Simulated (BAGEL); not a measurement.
**[BH2F2]− (SMILES F[BH2-]F) at PBE0/cc-pVTZ (density fitting with qzvpp-jkfit)**

What is the energy change on altering one bond length of [BH2F2]− at PBE0/cc-pVTZ (density fitting with qzvpp-jkfit)? 

Program for the calculation: BAGEL 1.2.2.

## (1) Starting point

The species is [BH2F2]− (5 atoms), meant as a singlet with charge -1. As SMILES, `F[BH2-]F`. The shape is that of a GFN2-xTB optimisation.

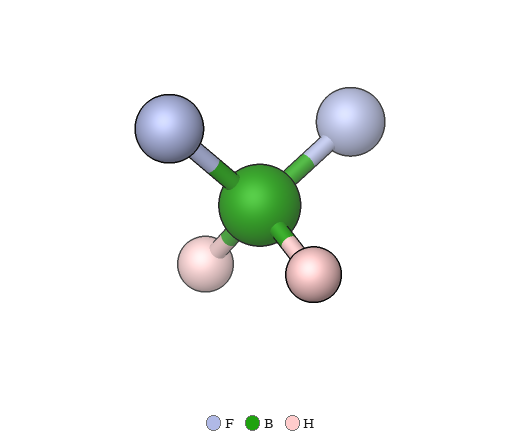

Viewed from a chosen angle; fluorine light blue, boron green, hydrogen pink.

## (2) A single-point energy at PBE0/cc-pVTZ (density fitting with qzvpp-jkfit)

The input, calc.json:

```json
{ "bagel": [

{
  "title": "molecule",
  "basis": "cc-pvtz.json",
  "df_basis": "qzvpp-jkfit",
  "angstrom": true,
  "geometry": [
    { "atom": "F", "xyz": [   -1.176970,    0.624500,    0.383180 ] },
    { "atom": "B", "xyz": [    0.033530,    0.014270,   -0.056090 ] },
    { "atom": "F", "xyz": [    0.407580,   -0.947330,    0.926670 ] },
    { "atom": "H", "xyz": [   -0.171950,   -0.560090,   -1.118950 ] },
    { "atom": "H", "xyz": [    0.907810,    0.868650,   -0.134810 ] }
  ]
},
{
  "title": "ks",
  "xc_func": "pbe0",
  "charge": -1
},
{
  "title": "print",
  "file": "orbitals.molden",
  "orbitals": true
}

]}
```

The basis set cc-pVTZ is read from a file made from the Basis Set Exchange's data (not shown).

Run with:

```bash
$ BAGEL_NUM_THREADS=1 BAGEL calc.json > calc.out
```

Standard output:

```text
* using 1 threads per process

  ===============================================================
  ===============================================================

  *** Geometry ***

  { "atom" : "F", "xyz" : [     -2.224151,      1.180134,      0.724105 ] },
  { "atom" : "B", "xyz" : [      0.063363,      0.026966,     -0.105995 ] },
  { "atom" : "F", "xyz" : [      0.770215,     -1.790194,      1.751153 ] },
  { "atom" : "H", "xyz" : [     -0.324938,     -1.058417,     -2.114509 ] },
  { "atom" : "H", "xyz" : [      1.715512,      1.641511,     -0.254754 ] },

  Number of auxiliary basis functions:      265

  Since a DF basis is specified, we compute 2- and 3-index integrals:
    o Being stored without compression. Storage requirement is 0.030 GB

  Number of basis functions:      118
  Number of electrons      :       25

    * METHOD: MOLECULE                             0.08

  *** Kohn-Sham DFT ***

    * Removing 7419 points whose weight is below 1.00e-10
    * Grid points: 67111

  === Nuclear Repulsion ===
    65.4733470900

       - DIIS with orbital gradients will be used.

  === KS iteration (pbe0 / cc-pvtz.json) ===
      0       -188.63269946          0.12749172           0.25
      1       -177.34416914          0.14582826           0.22
      2       -202.20055884          0.12505752           0.21
      3       -224.46820120          0.04756316           0.22
      4       -225.21484734          0.02908585           0.24
      5       -225.57647381          0.01699696           0.22
      6       -225.66153251          0.01072698           0.21
      7       -225.72787091          0.00100713           0.21
      8       -225.72817670          0.00033482           0.22
      9       -225.72822981          0.00005784           0.21
     10       -225.72823160          0.00001396           0.22
     11       -225.72823165          0.00001054           0.22
     12       -225.72823172          0.00000118           0.27
     13       -225.72823172          0.00000036           0.22
     14       -225.72823172          0.00000009           0.22
     15       -225.72823172          0.00000003           0.22
     16       -225.72823172          0.00000001           0.24
    * SCF iteration converged.

    * Permanent dipole moment:
           (    0.248665,     0.103711,    -0.426082) a.u.

    * METHOD: KS                                   4.14

    * METHOD: PRINT                                0.01

  ===============================================================
```

Run time: 4.5 s. Hardware: 1 thread of Intel Xeon 6975P-C (Granite Rapids), shared host; peak memory 0.37 GiB.

## (3) The distorted shape, same level

The input, input.json:

```json
{ "bagel" : [

{
  "title" : "molecule",
  "basis" : "cc-pvtz.json",
  "df_basis" : "qzvpp-jkfit",
  "angstrom" : true,
  "geometry" : [
    { "atom" : "F", "xyz" : [      -0.930401,       1.313713,       1.658578 ] },
    { "atom" : "B", "xyz" : [       0.280099,       0.703483,       1.219308 ] },
    { "atom" : "F", "xyz" : [       0.654149,      -0.258117,       2.202068 ] },
    { "atom" : "H", "xyz" : [      -0.171950,      -0.560090,      -1.118950 ] },
    { "atom" : "H", "xyz" : [       1.154379,       1.557863,       1.140588 ] }
  ]
},

{ "title" : "ks", "xc_func" : "pbe0", "charge" : -1 },

{ "title" : "print", "file" : "orbitals.molden", "orbitals" : true }

]}
```

The basis set cc-pVTZ is read from a file made from the Basis Set Exchange's data (not shown).

Run with:

```bash
$ BAGEL_NUM_THREADS=1 BAGEL input.json > input.out
```

Standard output:

```text
* using 1 threads per process

  ===============================================================
  ===============================================================

  *** Geometry ***

  { "atom" : "F", "xyz" : [     -1.758203,      2.482558,      3.134258 ] },
  { "atom" : "B", "xyz" : [      0.529310,      1.329390,      2.304158 ] },
  { "atom" : "F", "xyz" : [      1.236162,     -0.487770,      4.161305 ] },
  { "atom" : "H", "xyz" : [     -0.324938,     -1.058417,     -2.114509 ] },
  { "atom" : "H", "xyz" : [      2.181460,      2.943934,      2.155399 ] },

  Number of auxiliary basis functions:      265

  Since a DF basis is specified, we compute 2- and 3-index integrals:
    o Being stored without compression. Storage requirement is 0.030 GB

  Number of basis functions:      118
  Number of electrons      :       25

    * METHOD: MOLECULE                             0.08

  *** Kohn-Sham DFT ***

    * Removing 6306 points whose weight is below 1.00e-10
    * Grid points: 68224

  === Nuclear Repulsion ===
    62.5587460324

       - DIIS with orbital gradients will be used.

  === KS iteration (pbe0 / cc-pvtz.json) ===
      0       -188.43966433          0.12650160           0.21
      1       -166.20390535          0.14741851           0.28
      2       -201.96180621          0.12353003           0.22
      3       -224.13127643          0.03354224           0.21
      4       -225.37553481          0.02153548           0.21
      5       -225.51388642          0.01223475           0.22
      6       -225.61693110          0.00304276           0.22
      7       -225.62032488          0.00231456           0.28
      8       -225.62554469          0.00045295           0.22
      9       -225.62571891          0.00008136           0.22
     10       -225.62572559          0.00000600           0.22
     11       -225.62572561          0.00000299           0.27
     12       -225.62572561          0.00000210           0.22
     13       -225.62572561          0.00000024           0.22
     14       -225.62572561          0.00000009           0.22
     15       -225.62572561          0.00000004           0.28
     16       -225.62572561          0.00000001           0.22
     17       -225.62572561          0.00000000           0.22
    * SCF iteration converged.

    * Permanent dipole moment:
           (   -0.174128,    -1.055820,    -2.548194) a.u.

    * METHOD: KS                                   4.51

    * METHOD: PRINT                                0.01

  ===============================================================
```

Wall time 4.8 s (1 thread of Intel Xeon 6975P-C (Granite Rapids), shared host); peak memory 0.38 GiB.

## (4) Summary of results

Level: PBE0/cc-pVTZ (density fitting with qzvpp-jkfit).

| quantity | value |
| --- | --- |
| first shape: total energy | -225.72823 Eh |
| first shape: HOMO energy | -1.23 eV |
| first shape: LUMO energy | 8.40 eV |
| first shape: HOMO–LUMO gap (to an unbound level, set by the basis) | 9.63 eV |
| distorted shape: total energy | -225.62573 Eh |
| distorted shape: HOMO energy | -0.20 eV |
| distorted shape: LUMO energy | 4.25 eV |
| distorted shape: HOMO–LUMO gap (to an unbound level, set by the basis) | 4.45 eV |
| energy change with the B2–H4 bond stretched from 1.225 to 2.696 Å | 2.789 eV |

In words: With the B2–H4 bond stretched from 1.225 to 2.696 Å the energy rises by 2.79 eV (269 kJ/mol). The first shape isn't relaxed at this level, so the change isn't measured from a minimum.
